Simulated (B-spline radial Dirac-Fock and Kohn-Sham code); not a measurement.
Flerovium (Z = 114). The calculation used a Dirac–Hartree–Slater potential of the neutral atom, no hole, surface-current nucleus (a B-spline radial atomic code).

Predict the main features of the following plot. Internal conversion coefficients by shell for magnetic multipoles at a transition energy of 117 keV (K and L shells).

The shells shown sum to 24.0 (M1), 223 (M2), 2760 (M3), 31600 (M4), 317000 (M5). The largest bar is L1 for M1, L1 for M2, L3 for M3, L3 for M4, L3 for M5. The K shell is closed at this energy.

Here it is:

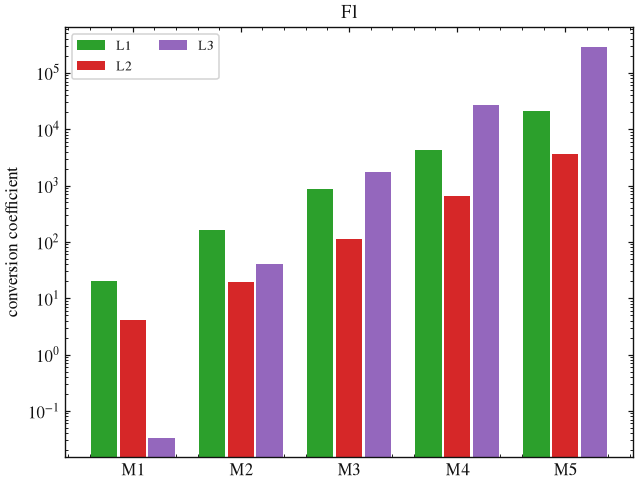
